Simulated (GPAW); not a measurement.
## Property calculation, with input and output: CuNH4S

CuNH4S (Cu(NH3)(SH)), computed with RPBE/real-space grid, dispersion D3(BJ), scalar-relativistic datasets (GPAW 26.7.0).

The geometry comes from this level: GFN2-xTB. Figures and captions count atoms from 1; the log counts them from 0 in places.

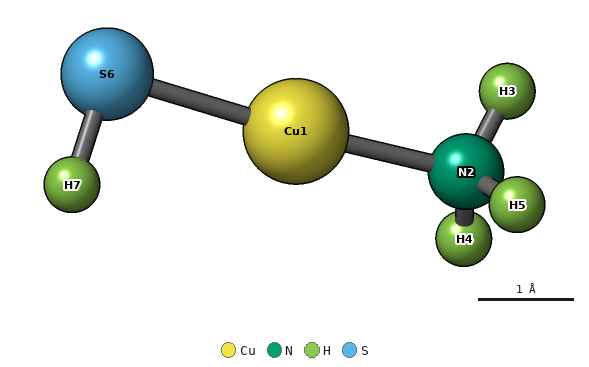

The structure as given in the input (ball-and-stick view, seen at a tilt; atoms are numbered from 1 in the order of the input). Sticks mark near contacts. Bond lengths as drawn: Cu–N 1.92 Å, Cu–S 2.15 Å, H–N 1.02 Å and H–S 1.32 Å.

Key numbers:

```tsv
quantity	value
outcome	converged
energy relative to the program's reference atoms	−30.4999 eV
dispersion energy	−0.032846 hartree
largest force	1.046 eV/Å
HOMO	−4.37 eV
LUMO	−1.79 eV
dipole moment	8.06 D
hardware	1 thread of AMD EPYC 7571, 12 GiB of memory available, shared host
wall time	1.8 min
peak memory	0.64 GiB
```

Input (calc.py):
```python
import numpy as np
from ase.calculators.mixing import SumCalculator
from ase.io.zmatrix import parse_zmatrix
from ase.units import Debye
from dftd3.ase import DFTD3
from gpaw import GPAW
from gpaw.analyse.hirshfeld import HirshfeldPartitioning
from gpaw.utilities.adjust_cell import adjust_cell

# Geometry
zmat = """
Cu
N 1 r2
H 2 r3 1 a3
H 2 r4 3 a4 1 d4
H 2 r5 3 a5 4 d5
S 1 r6 3 a6 2 d6
H 6 r7 1 a7 3 d7
"""
values = dict(r2=1.921873, r3=1.016447, a3=108.44771, r4=1.016795, a4=109.45292, d4=119.88532, r5=1.016881, a5=109.42899, d5=120.0673, r6=2.154103, a6=153.07773, d6=-179.24286, r7=1.32216, a7=96.576, d7=-176.81668)
mol = parse_zmatrix(zmat, defs=values)
adjust_cell(mol, 4.5, h=0.2)

# DFT calculator
calc = GPAW(mode="fd",
            xc="RPBE",
            legacy_gpaw=True,
            occupations={"name": "fermi-dirac", "width": 0.02},
            h=0.2,
            maxiter=150,
            txt="-")
mol.calc = SumCalculator([DFTD3(method="RPBE", damping="d3bj"), calc])

energy = mol.get_potential_energy()
print(f"Energy                  {energy:.5f} eV")
forces = mol.get_forces()
print("Forces (eV/Ang)")
for symbol, f in zip(mol.symbols, forces):
    print(f'{symbol:2} {f[0]:9.4f} {f[1]:9.4f} {f[2]:9.4f}')
dipole = calc.get_dipole_moment(mol) / Debye
print(f"Dipole: {np.linalg.norm(dipole):.3f} D")
homo, lumo = calc.get_homo_lumo()
print(f"HOMO                    {homo:.3f} eV")
print(f"LUMO: {lumo:.3f} eV")
print(f"Gap = {lumo - homo:.3f} eV")
hirshfeld = HirshfeldPartitioning(calc)
charges = hirshfeld.get_charges()
volumes = hirshfeld.get_effective_volume_ratios()
for symbol, q, v in zip(mol.symbols, charges, volumes):
    print(f'{symbol:2} charge {q:7.3f}  volume ratio {v:6.3f}')
```

Launched with:
```bash
python3 -u calc.py | tee calc.out
```

What the program printed:
```
___ ___ ___ _ _ _
 |   |   |_  | | | |
 | | | | | . | | | |
 |__ |  _|___|_____|  26.7.0
 |___|_|

units:  Angstrom and eV
cores:  1
OpenMP: False

Versions:
  Python: 3.12.14
  ASE:    3.29.0
  Numpy:  2.5.5
  Scipy:  1.18.1
  Libxc:  7.0.0

        _gpaw.cpython-312-x86_64-linux-gnu.so

Input parameters:
  h: 0.2
  maxiter: 150
  mode: fd
  occupations: {name: fermi-dirac,
                width: 0.02}
  xc: RPBE

System changes: positions, numbers, cell, pbc, initial_charges, initial_magmoms

Initialize ...

species:
  Cu:
    name:    Copper
    Z:       29.0
    valence: 11
    core:    18
    charge:  0.0  # [|e|]
    file:    Cu.RPBE.gz
    compensation charges:
      type: gauss
      rc: 0.33  # [Å]
      lmax: 2
    cutoffs:
      filter: 2.06  # [Å]
      core: 2.43  # [Å]
    projectors
    | kind |    occ | energy [eV] | rcut [Å] |
    |------|--------|-------------|----------|
    |   4s |  1.000 |      -4.495 |    1.164 |
    |   4p |  0.000 |      -0.718 |    1.164 |
    |   3d | 10.000 |      -4.953 |    1.058 |
    |    s |        |      22.716 |    1.164 |
    |    p |        |      26.494 |    1.164 |
    |    d |        |      22.259 |    1.058 |

    Using partial waves for Cu as LCAO basis

  N:
    name:    Nitrogen
    Z:       7.0
    valence: 5
    core:    2
    charge:  0.0  # [|e|]
    file:    N.RPBE.gz
    compensation charges:
      type: gauss
      rc: 0.18  # [Å]
      lmax: 2
    cutoffs:
      filter: 1.11  # [Å]
      core: 0.96  # [Å]
    projectors
    | kind |    occ | energy [eV] | rcut [Å] |
    |------|--------|-------------|----------|
    |   2s |  2.000 |     -18.658 |    0.603 |
    |   2p |  3.000 |      -7.050 |    0.529 |
    |    s |        |       8.553 |    0.603 |
    |    p |        |      20.161 |    0.529 |
    |    d |        |       0.000 |    0.577 |

    Using partial waves for N as LCAO basis

  H:
    name:    Hydrogen
    Z:       1.0
    valence: 1
    core:    0
    charge:  0.0  # [|e|]
    file:    H.RPBE.gz
    compensation charges:
      type: gauss
      rc: 0.15  # [Å]
      lmax: 2
    cutoffs:
      filter: 0.85  # [Å]
      core: 0.53  # [Å]
    projectors
    | kind |    occ | energy [eV] | rcut [Å] |
    |------|--------|-------------|----------|
    |   1s |  1.000 |      -6.572 |    0.476 |
    |    s |        |      20.639 |    0.476 |
    |    p |        |       0.000 |    0.476 |

    Using partial waves for H as LCAO basis

  S:
    name:    Sulfur
    Z:       16.0
    valence: 6
    core:    10
    charge:  0.0  # [|e|]
    file:    S.RPBE.gz
    compensation charges:
      type: gauss
      rc: 0.24  # [Å]
      lmax: 2
    cutoffs:
      filter: 1.77  # [Å]
      core: 1.66  # [Å]
    projectors
    | kind |    occ | energy [eV] | rcut [Å] |
    |------|--------|-------------|----------|
    |   3s |  2.000 |     -17.247 |    0.974 |
    |   3p |  4.000 |      -6.991 |    0.979 |
    |    s |        |       9.964 |    0.974 |
    |    p |        |      20.220 |    0.979 |
    |    d |        |       0.000 |    0.900 |

    Using partial waves for S as LCAO basis

Reference energy: -57422.855686  # eV

Spin-paired calculation

Convergence criteria:
 Maximum [total energy] change in last 3 cyles: 0.0005 eV / valence electron
 Maximum integral of absolute [dens]ity change: 0.0001 electrons / valence electron
 Maximum integral of absolute [eigenst]ate change: 4e-08 eV^2 / valence electron
 Maximum number of scf [iter]ations: 150
 (Square brackets indicate name in SCF output, whereas a 'c' in
 the SCF output indicates the quantity has converged.)

Symmetries present (total): 1

  ( 1  0  0)
  ( 0  1  0)
  ( 0  0  1)

1 k-point (Gamma)
1 k-point in the irreducible part of the Brillouin zone
       k-points in crystal coordinates                weights
   0:     0.00000000    0.00000000    0.00000000          1/1

Wave functions: Uniform real-space grid
  Kinetic energy operator: 6*3+1=19 point O(h^6) finite-difference Laplacian
  ScaLapack parameters: grid=1x1, blocksize=None
  Wavefunction extrapolation:
    Improved wavefunction reuse through dual PAW basis

Occupation numbers: Fermi-Dirac:
  width: 0.0200  # eV

Eigensolver
   Davidson(niter=2)

Densities:
  Coarse grid: 72*56*56 grid
  Fine grid: 144*112*112 grid
  Total Charge: 0.000000

Density mixing:
  Method: separate
  Backend: msr1
  Linear mixing parameter: 0.05
  old densities: 10
  Width of damping distribution: 1.1
  Damping of long wavelength oscillations: 1  # (no daming)

Hamiltonian:
  XC and Coulomb potentials evaluated on a 144*112*112 grid
  Using the RPBE Exchange-Correlation functional
  Interpolation: tri-quintic (5. degree polynomial)
  Poisson solver: FastPoissonSolver using
    Stencil: 6*3+1=19 point O(h^6) finite-difference Laplacian
    FFT axes: []
    FST axes: [np.int64(1), np.int64(2), np.int64(0)]

XC parameters: RPBE with 2 nearest neighbor stencil

Memory estimate:
  Process memory now: 302.78 MiB
  Calculator: 187.66 MiB
    Density: 83.75 MiB
      Arrays: 43.60 MiB
      Localized functions: 7.37 MiB
      Mixer: 32.77 MiB
    Hamiltonian: 29.10 MiB
      Arrays: 28.52 MiB
      XC: 0.00 MiB
      Poisson: 0.00 MiB
      vbar: 0.58 MiB
    Wavefunctions: 74.81 MiB
      Arrays psit_nG: 32.77 MiB
      Eigensolver: 41.00 MiB
      Projections: 0.01 MiB
      Projectors: 1.03 MiB

Total number of cores used: 1

Number of atoms: 7
Number of atomic orbitals: 21
Number of bands in calculation: 20
Number of valence electrons: 26
Bands to converge: occupied

... initialized

Initializing position-dependent things.

Density initialized from atomic densities
Creating initial wave functions:
  20 bands from LCAO basis set

        .----------------------------------.
       /|                                  |
      / |                                  |
     /  |                                  |
    /   |                                  |
   /    |                                  |
  /     |                                  |
 *      |                                  |
 |      |                                  |
 |      |                                  |
 |      |        S    Cu   HH              |
 |      |       H                          |
 |      |                  H               |
 |      |                                  |
 |      .----------------------------------.
 |     /                                  /
 |    /                                  /
 |   /                                  /
 |  /                                  /
 | /                                  /
 |/                                  /
 *----------------------------------*

Atomic positions and initial magnetic moments

Positions:
   0 Cu     7.257344    5.698128    5.600581    ( 0.0000,  0.0000,  0.0000)
   1 N      9.179217    5.698128    5.600581    ( 0.0000,  0.0000,  0.0000)
   2 H      9.500861    6.662342    5.600581    ( 0.0000,  0.0000,  0.0000)
   3 H      9.525228    5.225736    4.769320    ( 0.0000,  0.0000,  0.0000)
   4 H      9.527680    5.225310    6.430680    ( 0.0000,  0.0000,  0.0000)
   5 S      5.107681    5.835756    5.587693    ( 0.0000,  0.0000,  0.0000)
   6 H      4.872320    4.537658    5.675169    ( 0.0000,  0.0000,  0.0000)

Unit cell:
           periodic     x           y           z      points  spacing
  1. axis:    no    14.400000    0.000000    0.000000    72     0.2000
  2. axis:    no     0.000000   11.200000    0.000000    56     0.2000
  3. axis:    no     0.000000    0.000000   11.200000    56     0.2000

  Lengths:  14.400000  11.200000  11.200000
  Angles:   90.000000  90.000000  90.000000

Effective grid spacing dv^(1/3) = 0.2000

iter:   1 00:00:10   -32.542508
iter:   2 00:00:14   -32.149739   +0.26  -0.89
iter:   3 00:00:18   -29.869602   +0.26  -0.91
iter:   4 00:00:22   -29.651520   -0.52  -1.36
iter:   5 00:00:26   -29.665106   -0.56  -1.46
iter:   6 00:00:31   -29.606981   -1.30  -1.85
iter:   7 00:00:34   -29.606348   -1.56  -2.31
iter:   8 00:00:38   -29.607026c  -2.63  -2.58
iter:   9 00:00:42   -29.606127c  -2.79  -2.77
iter:  10 00:00:46   -29.606085c  -3.18  -3.22
iter:  11 00:00:50   -29.606075c  -4.21  -3.52
iter:  12 00:00:55   -29.606075c  -4.57  -3.89
iter:  13 00:01:00   -29.606075c  -5.03  -4.28c
iter:  14 00:01:04   -29.606075c  -5.65  -4.51c
iter:  15 00:01:09   -29.606075c  -5.92  -4.93c
iter:  16 00:01:13   -29.606075c  -6.30  -4.85c
iter:  17 00:01:17   -29.606075c  -6.48  -5.49c
iter:  18 00:01:22   -29.606075c  -7.05  -5.41c
iter:  19 00:01:26   -29.606075c  -7.36  -5.89c
iter:  20 00:01:30   -29.606075c  -7.68c -5.86c

Converged after 20 iterations.

Dipole moment: (1.671557, -0.144126, 0.010908) |e|*Ang

Energy contributions relative to reference atoms: (reference = -57422.855686)

Kinetic:        +21.214831
Potential:      -28.164585
External:        +0.000000
XC:             -23.445079
Entropy (-ST):   -0.000000
Local:           +0.788757
SIC:             +0.000000
--------------------------
Free energy:    -29.606075
Extrapolated:   -29.606075

 Band  Eigenvalues  Occupancy
    0    -23.63854    2.00000
    1    -16.26806    2.00000
    2    -13.76503    2.00000
    3    -13.76430    2.00000
    4    -10.29965    2.00000
    5     -8.58853    2.00000
    6     -6.26574    2.00000
    7     -5.93613    2.00000
    8     -5.47381    2.00000
    9     -5.38640    2.00000
   10     -5.37934    2.00000
   11     -5.16476    2.00000
   12     -4.36777    2.00000
   13     -1.79117    0.00000
   14     -0.42389    0.00000
   15     -0.26134    0.00000
   16     -0.08100    0.00000
   17      0.42565    0.00000
   18      0.56086    0.00000
   19      0.87298    0.00000

Fermi level: -3.50894

Gap: 2.577 eV
Transition (v -> c):
  (s=0, k=0, n=12, [0.00, 0.00, 0.00]) -> (s=0, k=0, n=13, [0.00, 0.00, 0.00])
No difference between direct/indirect transitions
Energy                  -30.49986 eV

Forces in eV/Ang:
  0 Cu   -0.85108    0.02805   -0.00356
  1 N    -0.00899   -0.03354    0.00048
  2 H     0.26613    0.17495    0.00013
  3 H     0.24957   -0.06314   -0.14832
  4 H     0.24581   -0.06286    0.14469
  5 S     0.37854    0.91406   -0.06293
  6 H    -0.14423   -0.91269    0.06574

Forces (eV/Ang)
Cu   -0.8501    0.0147   -0.0029
N    -0.0602   -0.0334    0.0005
H     0.2181    0.1495    0.0001
H     0.2010   -0.0506   -0.1263
H     0.1972   -0.0503    0.1227
S     0.5267    0.9020   -0.0619
H    -0.0970   -0.8871    0.0641
Dipole: 8.059 D
HOMO                    -4.368 eV
LUMO: -1.791 eV
Gap = 2.577 eV
Cu charge   0.107  volume ratio  0.951
N  charge  -0.169  volume ratio  0.802
H  charge   0.139  volume ratio  0.592
H  charge   0.139  volume ratio  0.594
H  charge   0.139  volume ratio  0.593
S  charge  -0.345  volume ratio  1.101
H  charge  -0.007  volume ratio  0.933
```

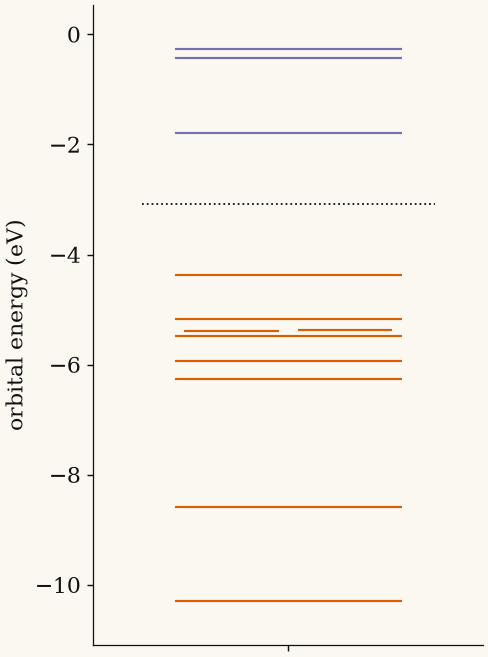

Orbital energies near the frontier; the dotted line parts filled from empty levels, and levels within 0.02 eV of each other stand side by side. Highest filled −4.37 eV, lowest empty −1.79 eV, 2.58 eV apart.
